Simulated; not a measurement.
# SbAsN2: what a guessed cell relaxes into, part 3 of 4

Where does this trial cell of SbAsN2 go when cell and atoms are let free?

DFT PBE, scalar-relativistic, plane waves, PAW.

### 4 Coarse relaxation, continued

The end of the coarse run is made exact in the group found at a tolerance of 0.06 Å and reduced to its primitive cell.

Contents of input.yaml:

```yaml
crystal:
  lattice:
    - [3.2700713399, 0.0, 0.0]
    - [-1.63503567, 2.8319648526, 0.0]
    - [0.0, 0.0, 6.5210261172]
  atoms:
    - { symbol: Sb, position: [0.0, 0.0, 0.5] }
    - { symbol: As, position: [0.6666666667, 0.3333333333, 0.0] }
    - { symbol: "N", position: [0.6666666667, 0.3333333333, 0.3046441647] }
    - { symbol: "N", position: [0.6666666667, 0.3333333333, 0.6953558353] }
basis:
  ecutwfc: 420
kpoints:
  mp_grid: { grid: [6, 6, 4] }
hamiltonian:
  xc: pbe
scf:
  occupations: { method: gaussian, width: 0.1 }
  lower_state_search: "off"
output:
  forces: true
  stress: true
  eigenvalues: true
relax:
  adjacent_minimum: "off"
  f_tol: 0.04
  max_steps: 70
  cell: { stress_tol: 0.4 }
```

Command:

```sh
$ dft run input.yaml --threads 1 --pin off --max-ram 2560MiB --backend cpu --events-out ev --progress --plain --runs-dir out
```

Log, cut to the lines that bear on the results:

```text
[...]
relax step   6: F+E_penalty+E_count = -12105.02658395 eV  Δ(F+E_penalty+E_count) = -3.080e-4 eV  max|allowed force component| = 8.833e-3 eV/Å  Δτ_max = 0.0000 Å  P = -0.010 GPa  Ω = 60.456 Å³  stress off target by 5.24e-2 GPa  SCF on the basis re-selected at this cell (its energy is not [...]
SCF converged after 6 iterations
Free energy (F): -12105.026584 eV
[...]
E sigma→0 (E₀):  -12105.023768 eV
[...]
    - [3.252534528025506, 2.8712754816197473e-11, 0.0]
    - [-1.6262672640376186, 2.816777527941761, 0.0]
    - [0.0, 0.0, 6.598762991283333]
  atoms:
    - { symbol: Sb, position: [-4.163336342344337e-17, 2.8336185368443945e-34, 0.5] }
    - { symbol: As, position: [0.6666666666666667, 0.3333333333333332, 3.3252502075579465e-20] }
    - { symbol: N, position: [0.6666666666666667, 0.3333333333333332, 0.30361327780144987] }
    - { symbol: N, position: [0.6666666666666667, 0.3333333333333332, 0.6963867221985502] }
```

It took 17 s on 1 thread of Intel Xeon at 2.70GHz, shared host; peak memory 0.36 GiB.

### 5 Relaxation on the finer mesh

The end of the coarse run is made exact in the group found at a tolerance of 0.06 Å and reduced to its primitive cell.

Contents of input.yaml:

```yaml
crystal:
  lattice:
    - [3.252534528, 0.0, 0.0]
    - [-1.626267264, 2.816777528, 0.0]
    - [0.0, 0.0, 6.5987629913]
  atoms:
    - { symbol: Sb, position: [0.0, 0.0, 0.5] }
    - { symbol: As, position: [0.6666666667, 0.3333333333, 0.0] }
    - { symbol: "N", position: [0.6666666667, 0.3333333333, 0.3036132778] }
    - { symbol: "N", position: [0.6666666667, 0.3333333333, 0.6963867222] }
basis:
  ecutwfc: 420
kpoints:
  mp_grid: { grid: [18, 18, 8] }
hamiltonian:
  xc: pbe
scf:
  occupations: { method: gaussian, width: 0.1 }
output:
  forces: true
  stress: true
  eigenvalues: true
relax:
  adjacent_minimum: "off"
  f_tol: 0.01
  max_steps: 80
  cell: { stress_tol: 0.05 }
```

Command:

```sh
$ dft run input.yaml --threads 1 --pin off --max-ram 2560MiB --backend cpu --events-out ev --progress --plain --runs-dir out
```

Log:

```text
Warning: RAYON_NUM_THREADS=1 ignored (pool sized by the plan → 1); use --threads N
Engine: dft, x86_64-unknown-linux-gnu
Pseudopotentials: kind: paw
Pseudopotential: Sb, paw, valence charge 15, recommended cutoff 420 eV (normal), Sb.paw
Pseudopotential: As, paw, valence charge 15, recommended cutoff 420 eV (normal), As.paw
Pseudopotential: N, paw, valence charge 5, recommended cutoff 420 eV (normal), N.paw
Functional definition: PBE
  parameter kappa = 0.804
  parameter beta = 0.06672455060314922
  exchange = pbe_x(kappa = kappa, mu = beta*pi^2/3)
  correlation = pbe_c(beta = beta)
Crystal: 4 atoms, lattice volume = 60.456 Å³
Basis set: ecut = 420 eV, 1223 PW (Γ), exchange–correlation on 48×48×90 points (8 copies of the dense FFT grid, shifted against one another)
Bands: 24, of which v1, the nominal top of the filled ones, is band 20 counted from 1 (19 counted from 0)
Symmetry: 12 space group operations
Space group: P-6m2 (ITA 187), of the structure as read, at distance tolerance 3.9e-5 Å
k-points: 185 of 2592 (time reversal used)
Non-local potential: Sb, projectors of the file, l = 0: 2, l = 1: 2, l = 2: 2, l = 3: 2
Non-local potential: As, projectors of the file, l = 0: 2, l = 1: 2, l = 2: 3, l = 3: 1
Non-local potential: N, projectors of the file, l = 0: 2, l = 1: 2, l = 2: 1
PAW form: soft (Blöchl's): semilocal exchange-correlation on the pseudo side does not see the compensation charge
PAW one-centre angular grid: Sb, 590 points (default); XC on 64 Gauss nodes
PAW one-centre angular grid: As, 590 points (default); XC on 64 Gauss nodes
PAW one-centre angular grid: N, 110 points (default); XC on 64 Gauss nodes
Initial density: superposition of atomic densities (neutral atoms: chi_scale 0, normalization atom), corrected by the library's trained network
Initial wavefunctions: pseudopotential atomic-orbital guess
Functional: x = pbe(κ = 0.804, μ = 0.2195149727645171), c = pbe(β = 0.06672455060314922)
SCF iter   1: F=—  HF=-12105.035485 eV  |F-HF|=—  |Δ(HF+E_count)|=         —  Δρ=7.01e-3  dr2=4.29e-2  ethr=1.77e-3  ⟨swp⟩=5.5  Hψ=19865  notcnv=0
preconditioner: auto → Kerker (q_TF=auto, 2.547 Å⁻¹)  [metal: Δε(μ)=0.024 eV  Ē_g=9.836 eV  σ=0.100 eV  W_gap=0.13  n_scr=22 (ndim 8)  ℏωp=21.4 eV  f_vac=0.004  D(μ)=1.74/eV (n_scr^D=10)]
SCF iter   2: F=—  HF=-12105.031872 eV  |F-HF|=—  |Δ(HF+E_count)|=   3.61e-3  Δρ=3.92e-3  dr2=1.84e-2  ethr=1.07e-4  ⟨swp⟩=1.0  Hψ=5920  notcnv=0
SCF iter   3: F=—  HF=-12105.029461 eV  |F-HF|=—  |Δ(HF+E_count)|=   2.41e-3  Δρ=8.37e-4  dr2=1.01e-3  ethr=4.59e-5  ⟨swp⟩=1.2  Hψ=4467  notcnv=0
SCF iter   4: F=—  HF=-12105.029312 eV  |F-HF|=—  |Δ(HF+E_count)|=   1.49e-4  Δρ=3.03e-4  dr2=1.08e-4  ethr=2.53e-6  ⟨swp⟩=2.7  Hψ=7113  notcnv=0
SCF iter   5: F=—  HF=-12105.029307 eV  |F-HF|=—  |Δ(HF+E_count)|=   4.91e-6  Δρ=1.14e-4  dr2=1.29e-5  ethr=2.71e-7  ⟨swp⟩=2.4  Hψ=8164  notcnv=0
SCF iter   6: F=—  HF=-12105.029319 eV  |F-HF|=—  |Δ(HF+E_count)|=   1.20e-5  Δρ=4.32e-5  dr2=1.11e-6  ethr=3.22e-8  ⟨swp⟩=2.0  Hψ=8096  notcnv=0
SCF iter   7: F=—  HF=-12105.029318 eV  |F-HF|=—  |Δ(HF+E_count)|=   8.37e-7  Δρ=1.66e-5  dr2=1.50e-7  ethr=2.78e-9  ⟨swp⟩=2.0  Hψ=8114  notcnv=0
SCF iter   8: F=-12105.029319 eV  HF=-12105.029319 eV  |F-HF|=7.61e-9  |Δ(HF+E_count)|=   1.38e-7  Δρ=4.08e-6  dr2=1.02e-8  ethr=2.50e-10  ⟨swp⟩=4.1  Hψ=14754  notcnv=0
SCF 1 converged in 8 iterations: F = -12105.029319 eV  dr2 = 1.02e-8
relax step   1: F+E_penalty+E_count = -12105.02931861 eV  Δ(F+E_penalty+E_count) = +0.000e0 eV  max|allowed force component| = 1.481e-2 eV/Å  Δτ_max = 0.0000 Å  P = -0.411 GPa  Ω = 60.456 Å³  (8 SCF iters, dr2 threshold 1.00e-7 eV, accepted)
Crystal: 4 atoms, lattice volume = 58.523 Å³
Basis set: ecut = 420 eV, 1139 PW (Γ), exchange–correlation on 48×48×90 points (8 copies of the dense FFT grid, shifted against one another)
Initial density: handed on by an earlier stage of this run
Initial wavefunctions: those handed on with the density
iter 1 solved again at ethr=3.28e-5 eV; its pass at ethr=3.10e-3 eV (dr2=1.31e-2 eV) is discarded
SCF iter   1: F=—  HF=-12105.014870 eV  |F-HF|=—  |Δ(HF+E_count)|=         —  Δρ=3.79e-3  dr2=1.37e-2  ethr=3.28e-5  ⟨swp⟩=1.9  Hψ=25891  notcnv=0
preconditioner: auto → Kerker (q_TF=auto, 2.561 Å⁻¹)  [metal: Δε(μ)=0.010 eV  Ē_g=9.959 eV  σ=0.100 eV  W_gap=0.06  n_scr=22 (ndim 8)  ℏωp=21.7 eV  f_vac=0.000  D(μ)=1.72/eV (n_scr^D=10)]
SCF iter   2: F=—  HF=-12105.013836 eV  |F-HF|=—  |Δ(HF+E_count)|=   1.03e-3  Δρ=2.18e-3  dr2=5.94e-3  ethr=3.28e-5  ⟨swp⟩=1.0  Hψ=4440  notcnv=0
SCF iter   3: F=—  HF=-12105.013186 eV  |F-HF|=—  |Δ(HF+E_count)|=   6.50e-4  Δρ=4.13e-4  dr2=4.95e-4  ethr=1.49e-5  ⟨swp⟩=1.2  Hψ=4476  notcnv=0
SCF iter   4: F=—  HF=-12105.013171 eV  |F-HF|=—  |Δ(HF+E_count)|=   1.51e-5  Δρ=1.69e-4  dr2=2.91e-5  ethr=1.24e-6  ⟨swp⟩=2.0  Hψ=7917  notcnv=0
SCF iter   5: F=—  HF=-12105.013221 eV  |F-HF|=—  |Δ(HF+E_count)|=   4.93e-5  Δρ=9.96e-5  dr2=8.28e-6  ethr=7.27e-8  ⟨swp⟩=2.0  Hψ=8069  notcnv=0
SCF iter   6: F=-12105.013222 eV  HF=-12105.013222 eV  |F-HF|=3.62e-8  |Δ(HF+E_count)|=   1.23e-6  Δρ=2.25e-5  dr2=2.60e-7  ethr=1.00e-9  ⟨swp⟩=4.0  Hψ=19427  notcnv=0
SCF 2 converged in 6 iterations: F = -12105.013222 eV  dr2 = 2.60e-7
relax step   2: F+E_penalty+E_count = -12105.01322183 eV  Δ(F+E_penalty+E_count) = +1.610e-2 eV  max|allowed force component| = 8.097e-1 eV/Å  Δτ_max = 0.0324 Å  P = +0.654 GPa  Ω = 58.523 Å³  energy of the carried Pulay correction = +4.086e-3 eV  (6 SCF iters, dr2 threshold 4.00e-7 eV, rejected (line search))
Crystal: 4 atoms, lattice volume = 59.683 Å³
Basis set: ecut = 420 eV, 1187 PW (Γ), exchange–correlation on 48×48×90 points (8 copies of the dense FFT grid, shifted against one another)
iter 1 solved again at ethr=2.87e-5 eV; its pass at ethr=3.10e-3 eV (dr2=1.15e-2 eV) is discarded
SCF iter   1: F=—  HF=-12105.052529 eV  |F-HF|=—  |Δ(HF+E_count)|=         —  Δρ=2.65e-3  dr2=1.15e-2  ethr=2.87e-5  ⟨swp⟩=1.2  Hψ=25827  notcnv=0
preconditioner: auto → Kerker (q_TF=auto, 2.552 Å⁻¹)  [metal: Δε(μ)=0.005 eV  Ē_g=9.881 eV  σ=0.100 eV  W_gap=0.03  n_scr=22 (ndim 8)  ℏωp=21.5 eV  f_vac=0.002  D(μ)=1.69/eV (n_scr^D=10)]
SCF iter   2: F=—  HF=-12105.051658 eV  |F-HF|=—  |Δ(HF+E_count)|=   8.71e-4  Δρ=1.59e-3  dr2=5.36e-3  ethr=2.87e-5  ⟨swp⟩=1.0  Hψ=4440  notcnv=0
SCF iter   3: F=—  HF=-12105.050896 eV  |F-HF|=—  |Δ(HF+E_count)|=   7.62e-4  Δρ=3.31e-4  dr2=2.22e-4  ethr=1.34e-5  ⟨swp⟩=1.2  Hψ=4485  notcnv=0
SCF iter   4: F=—  HF=-12105.050886 eV  |F-HF|=—  |Δ(HF+E_count)|=   1.02e-5  Δρ=1.41e-4  dr2=1.24e-5  ethr=5.55e-7  ⟨swp⟩=2.0  Hψ=8073  notcnv=0
SCF iter   5: F=—  HF=-12105.050897 eV  |F-HF|=—  |Δ(HF+E_count)|=   1.15e-5  Δρ=6.09e-5  dr2=2.21e-6  ethr=3.10e-8  ⟨swp⟩=2.0  Hψ=8091  notcnv=0
SCF iter   6: F=—  HF=-12105.050900 eV  |F-HF|=—  |Δ(HF+E_count)|=   2.34e-6  Δρ=1.62e-5  dr2=1.66e-7  ethr=5.52e-9  ⟨swp⟩=2.0  Hψ=8087  notcnv=0
SCF iter   7: F=—  HF=-12105.050900 eV  |F-HF|=—  |Δ(HF+E_count)|=   6.71e-8  Δρ=3.62e-6  dr2=9.74e-9  ethr=4.14e-10  ⟨swp⟩=2.0  Hψ=6014  notcnv=0
SCF iter   8: F=—  HF=-12105.050900 eV  |F-HF|=—  |Δ(HF+E_count)|=   3.03e-9  Δρ=1.06e-6  dr2=8.72e-10  ethr=2.43e-11  ⟨swp⟩=2.1  Hψ=6529  notcnv=0
SCF iter   9: F=—  HF=-12105.050900 eV  |F-HF|=—  |Δ(HF+E_count)|=  4.98e-10  Δρ=3.52e-7  dr2=9.39e-11  ethr=2.18e-12  ⟨swp⟩=2.0  Hψ=6825  notcnv=0
SCF iter  10: F=-12105.050900 eV  HF=-12105.050900 eV  |F-HF|=7.28e-12  |Δ(HF+E_count)|=  4.73e-11  Δρ=1.06e-7  dr2=1.06e-11  ethr=1.00e-12  ⟨swp⟩=4.9  Hψ=15773  notcnv=0
SCF 3 converged in 10 iterations: F = -12105.050900 eV  dr2 = 1.06e-11
relax step   3: F+E_penalty+E_count = -12105.05089965 eV  Δ(F+E_penalty+E_count) = -2.158e-2 eV  max|allowed force component| = 2.064e-1 eV/Å  Δτ_max = 0.0018 Å  P = -0.302 GPa  Ω = 59.683 Å³  energy of the carried Pulay correction = +1.617e-3 eV  (10 SCF iters, accepted)
[... 12 lines left out ...]
relax step   4: F+E_penalty+E_count = -12105.06219732 eV  Δ(F+E_penalty+E_count) = -1.130e-2 eV  max|allowed force component| = 5.442e-2 eV/Å  Δτ_max = 0.0230 Å  P = -0.700 GPa  Ω = 59.437 Å³  energy of the carried Pulay correction = +2.139e-3 eV  (7 SCF iters, dr2 threshold 4.00e-7 eV, accepted)
[... 12 lines left out ...]
relax step   5: F+E_penalty+E_count = -12105.05863953 eV  Δ(F+E_penalty+E_count) = +3.558e-3 eV  max|allowed force component| = 1.260e-1 eV/Å  Δτ_max = 0.0164 Å  P = +2.479 GPa  Ω = 57.728 Å³  energy of the carried Pulay correction = +5.808e-3 eV  (7 SCF iters, dr2 threshold 4.00e-7 eV, rejected (line search))
[... 16 lines left out ...]
relax step   6: F+E_penalty+E_count = -12105.06515473 eV  Δ(F+E_penalty+E_count) = -2.957e-3 eV  max|allowed force component| = 5.008e-3 eV/Å  Δτ_max = 0.0072 Å  P = -0.111 GPa  Ω = 58.996 Å³  energy of the carried Pulay correction = +3.076e-3 eV  (10 SCF iters, accepted)
[... 11 lines left out ...]
relax step   7: F+E_penalty+E_count = -12105.06538269 eV  Δ(F+E_penalty+E_count) = -2.280e-4 eV  max|allowed force component| = 5.232e-4 eV/Å  Δτ_max = 0.0012 Å  P = -0.008 GPa  Ω = 58.913 Å³  energy of the carried Pulay correction = +3.252e-3 eV  (6 SCF iters, dr2 threshold 5.29e-8 eV, accepted)
[... 11 lines left out ...]
relax step   8: F+E_penalty+E_count = -12105.06334539 eV  Δ(F+E_penalty+E_count) = +2.037e-3 eV  max|allowed force component| = 5.496e-4 eV/Å  Δτ_max = 0.0000 Å  P = -0.040 GPa  Ω = 58.913 Å³  stress off target by 8.81e-2 GPa  SCF on the basis re-selected at this cell (its energy is not comparable with the rows above)  (6 SCF iters)
[... 12 lines left out ...]
relax step   9: F+E_penalty+E_count = -12105.06348479 eV  Δ(F+E_penalty+E_count) = -1.394e-4 eV  max|allowed force component| = 8.420e-4 eV/Å  Δτ_max = 0.0007 Å  P = +0.003 GPa  Ω = 58.865 Å³  energy of the carried Pulay correction = +1.125e-4 eV  (6 SCF iters, dr2 threshold 1.94e-8 eV, accepted)
iter 1 solved again at ethr=1.42e-7 eV; its pass at ethr=3.10e-3 eV (dr2=5.70e-5 eV) is discarded
SCF iter   1: F=—  HF=-12105.063360 eV  |F-HF|=—  |Δ(HF+E_count)|=         —  Δρ=6.97e-6  dr2=8.80e-9  ethr=1.42e-7  ⟨swp⟩=3.0  Hψ=30555  notcnv=0
eigensolver tolerance schedule: the retry pair's looser diagonalisation over-reported the residual by 6474.97 of it (diagonalisation noise at 0.42 of the residual, at the tolerance the schedule requests for it); recorded, not acted on — ethr = c·dr2/N_el stays at c = 1.0e-1
SCF iter   2: F=—  HF=-12105.063374 eV  |F-HF|=—  |Δ(HF+E_count)|=   1.42e-5  Δρ=3.35e-6  dr2=1.51e-9  ethr=2.20e-11  ⟨swp⟩=3.2  Hψ=10405  notcnv=0
SCF iter   3: F=—  HF=-12105.063374 eV  |F-HF|=—  |Δ(HF+E_count)|=   2.84e-9  Δρ=1.71e-6  dr2=5.32e-10  ethr=3.79e-12  ⟨swp⟩=2.0  Hψ=5318  notcnv=0
SCF iter   4: F=—  HF=-12105.063374 eV  |F-HF|=—  |Δ(HF+E_count)|=  9.77e-10  Δρ=1.94e-7  dr2=4.61e-11  ethr=1.33e-12  ⟨swp⟩=2.0  Hψ=6225  notcnv=0
iter 5 did not close the SCF: its close was put off for the readings that it lacked (scf_convergence_deferred on its scf_iter line)
SCF iter   5: F=-12105.063374 eV  HF=-12105.063374 eV  |F-HF|=7.28e-12  |Δ(HF+E_count)|=  1.64e-11  Δρ=9.39e-8  dr2=6.43e-12  ethr=1.00e-12  ⟨swp⟩=1.0  Hψ=4440  notcnv=0
iter 6 did not close the SCF: its close was put off for the readings that it lacked (scf_convergence_deferred on its scf_iter line)
SCF iter   6: F=-12105.063374 eV  HF=-12105.063374 eV  |F-HF|=0.00e0  |Δ(HF+E_count)|=  3.64e-12  Δρ=3.11e-8  dr2=5.41e-13  ethr=1.00e-12  ⟨swp⟩=1.0  Hψ=4440  notcnv=0
iter 7 did not close the SCF: its close was put off for the readings that it lacked (scf_convergence_deferred on its scf_iter line)
SCF iter   7: F=-12105.063374 eV  HF=-12105.063374 eV  |F-HF|=1.82e-12  |Δ(HF+E_count)|=  5.46e-12  Δρ=1.67e-8  dr2=1.42e-13  ethr=1.00e-12  ⟨swp⟩=1.0  Hψ=4440  notcnv=0
iter 8 did not close the SCF: its close was put off for the readings that it lacked (scf_convergence_deferred on its scf_iter line)
SCF iter   8: F=-12105.063374 eV  HF=-12105.063374 eV  |F-HF|=0.00e0  |Δ(HF+E_count)|=  1.82e-12  Δρ=3.57e-9  dr2=1.09e-14  ethr=1.00e-12  ⟨swp⟩=1.0  Hψ=4440  notcnv=0
SCF iter   9: F=-12105.063374 eV  HF=-12105.063374 eV  |F-HF|=3.64e-12  |Δ(HF+E_count)|=    0.00e0  Δρ=5.75e-10  dr2=5.32e-16  ethr=1.00e-12  ⟨swp⟩=1.4  Hψ=9689  notcnv=0
SCF 10 converged in 9 iterations: F = -12105.063374 eV  dr2 = 5.32e-16
relax step  10: F+E_penalty+E_count = -12105.06337438 eV  Δ(F+E_penalty+E_count) = +1.104e-4 eV  max|allowed force component| = 8.230e-4 eV/Å  Δτ_max = 0.0000 Å  P = +0.001 GPa  Ω = 58.865 Å³  stress off target by 9.52e-3 GPa  SCF on the basis re-selected at this cell (its energy is not comparable with the rows above)  (9 SCF iters)
basis re-selected at this cell: Δ(F+E_penalty+E_count) = +1.104e-4 eV, ΔP = -0.002 GPa vs the last step (what re-selecting the basis moved, of the pressure what is left beyond the Pulay correction that the steps carried, after the strain that the cell walked since its last selection, with what the two solves' SCF thresholds leave and, on support functions, any second-order correction that the steps lacked; it is no measure of the basis error at this ecutwfc). This SCF's stress stands 9.52e-3 GPa from its target on what of the cell is left free (relax.cell.stress_tol is 5.00e-2 GPa) and its largest allowed force component is 8.23e-4 eV/Å (relax.f_tol is 1.00e-2 eV/Å): within both
SCF converged after 9 iterations
Free energy (F): -12105.063374 eV
Harris-Foulkes:  -12105.063374 eV  (|F-HF|=3.64e-12)
Internal energy: -12105.055815 eV  (E = F + TS)
E sigma→0 (E₀):  -12105.059595 eV
Entropy (-TS):   -0.007559 eV (-1.890 meV/atom)
Fermi energy:    11.514232 eV
--- Per-component energies (eV) ---
  E_band       = -345.435073
  E_kinetic    = 565.022651
  E_local      = -3395.304167  (includes V_loc(G=0)·N_el)
  E_nonlocal   = -211.475683
  E_hartree    = 1663.744739
  E_xc         = -336.414155
  E_vxc        = -326.481797  (∫ρ·V_xc dr)
  E_paw        = -6667.022747  (= ΣΔE_a)
  E_vpaw       = -304.685743  (= ΣTr[D̂ρ^β])
  E_aug_tail   = 0.000188  (compensation charges beyond the density's cutoff)
  E_ewald      = -3723.606642
  E_smearing   = -0.007559  (= −TS)
  E_closure    = 0.000000  (closes the sum)
  Σ components = -12105.063374   (vs F -12105.063374, Δ=0.00e0)
--- Forces (eV/Å), atoms counted from 1 ---
  atom   1  Sb     0.00000000     0.00000000     0.00000000
  atom   2  As     0.00000000     0.00000000     0.00000000
  atom   3  N     -0.00000000    -0.00000000     0.00082299
  atom   4  N     -0.00000000    -0.00000000    -0.00082299
  max |Σ_I F_I| component: 1.12e-16 eV/Å
--- Stress (GPa, compression-positive) ---
        0.006245       0.000000       0.000000
       -0.000000       0.006245       0.000000
        0.000000       0.000000      -0.009517
  P = ⅓ Tr σ = 0.0010 GPa (0.010 kbar)
--- Band table (eV; the first three rows and the last of 185) ---
  k-point 0: bands = ["-24.6285", "-24.5995", "-24.5995", "-24.5709", "-24.5709", "-18.8008", "-18.8008", "-18.7170", "-18.6296", "-18.6296", "-6.5707", "-3.7344", "-1.2748", "5.2327", "6.4694", "9.0750", "9.0750", "10.0909", "10.0909", "11.4505", "14.5011", "15.6502", "15.6502", "17.4296"]
  k-point 1: bands = ["-24.6285", "-24.5995", "-24.5995", "-24.5709", "-24.5709", "-18.8008", "-18.8008", "-18.7170", "-18.6296", "-18.6296", "-6.5564", "-3.8336", "-1.0850", "4.5924", "7.1207", "9.0882", "9.0882", "10.0688", "10.0688", "11.3584", "14.5602", "15.6855", "15.6855", "17.4135"]
  k-point 2: bands = ["-24.6285", "-24.5995", "-24.5995", "-24.5709", "-24.5709", "-18.8008", "-18.8008", "-18.7170", "-18.6295", "-18.6295", "-6.5200", "-4.0424", "-0.6136", "3.6355", "8.1134", "9.1225", "9.1225", "10.0147", "10.0147", "11.0834", "14.7359", "15.7744", "15.7744", "17.1586"]
  k-point 184: bands = ["-24.6177", "-24.6045", "-24.6045", "-24.5613", "-24.5613", "-18.7584", "-18.7238", "-18.7076", "-18.6802", "-18.6243", "-3.6957", "-2.5918", "1.5938", "2.8728", "4.3544", "4.9791", "5.8450", "7.1237", "9.7015", "10.3272", "11.6910", "12.8840", "13.6236", "16.1380"]
--- Relaxed structure (8 steps of the walk, 6 accepted, 2 SCFs on fresh bases) ---
  F+E_penalty+E_count = -12105.06337438 eV   max|allowed force component| = 8.230e-4 eV/Å   (the final SCF, on the basis selected at the relaxed cell)
  cell:  # Å, volume = 58.8650 Å³
    - [3.169478667494016, 0.0, 0.0]
    - [-1.584739333747008, 2.7448490428026697, 0.0]
    - [0.0, 0.0, 6.7662972835433255]
  atoms:
    - { symbol: Sb, position: [-4.163336342344337e-17, -4.415789828626664e-35, 0.49999999999999994] }
    - { symbol: As, position: [0.6666666666666666, 0.3333333333333333, 0.0] }
    - { symbol: N, position: [0.6666666666666666, 0.3333333333333333, 0.3082112631864572] }
    - { symbol: N, position: [0.6666666666666666, 0.3333333333333333, 0.6917887368135427] }
```

It took 4.8 min on 1 thread of Intel Xeon at 2.70GHz, shared host; peak memory 0.54 GiB.

Relaxation path:

```
step  energy from step 1 (eV/cell)  largest force component (eV/Å)  pressure (GPa)  volume (Å³)
   1                        0.0000                          0.0148           -0.41        60.46
   2                        0.0161                          0.8097            0.65        58.52
   3                       -0.0216                          0.2064           -0.30        59.68
   4                       -0.0329                          0.0544           -0.70        59.44
   5                       -0.0293                          0.1260            2.48        57.73
   6                       -0.0358                          0.0050           -0.11        59.00
   7                       -0.0361                          0.0005           -0.01        58.91
   8                       -0.0340                          0.0006           -0.04        58.91
   9                       -0.0342                          0.0008            0.00        58.87
  10                       -0.0341                          0.0008            0.00        58.87
```

Step 1 is the start. Steps 8, 10 each repeat the geometry before them on a plane-wave basis chosen anew, so the energy can jump there without any move. Steps 2, 5 were tried and not accepted.

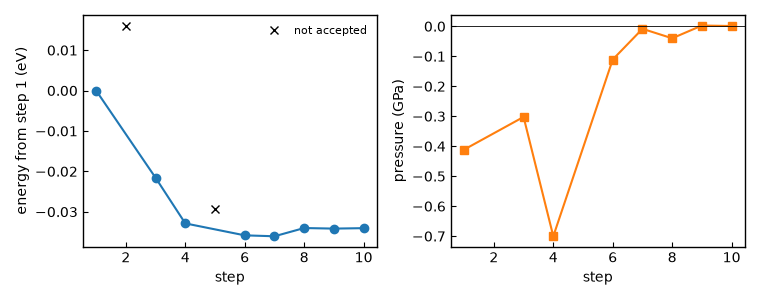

Energy and pressure along the relaxation.

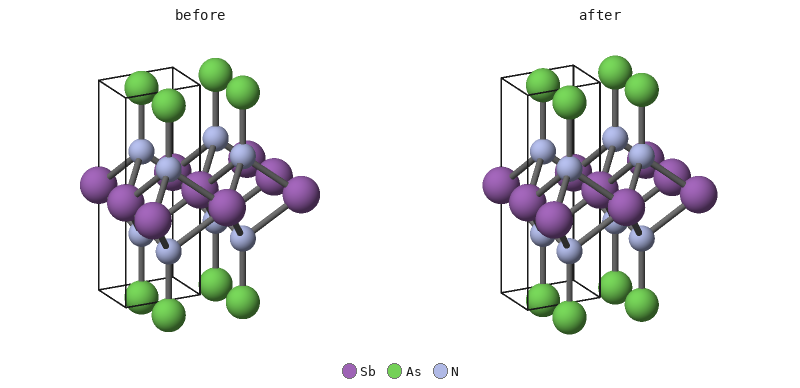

The structure before (left) and after (right) the relaxation, drawn at the same scale.

|  | before | after | change |
| --- | --- | --- | --- |
| a (Å) | 3.253 | 3.169 | -2.6 % |
| b (Å) | 3.253 | 3.169 | -2.6 % |
| c (Å) | 6.599 | 6.766 | +2.5 % |
| volume (Å³/atom) | 15.11 | 14.72 | -2.6 % |
| shortest distance (Å) | 2.003 | 2.085 | +4.1 % |
| space group (0.01 Å) | P-6m2 | P-6m2 | same |

The run keeps the 12 symmetry operations of the start, so it could not have lowered the symmetry.

(Continued in part 4 of 4.)
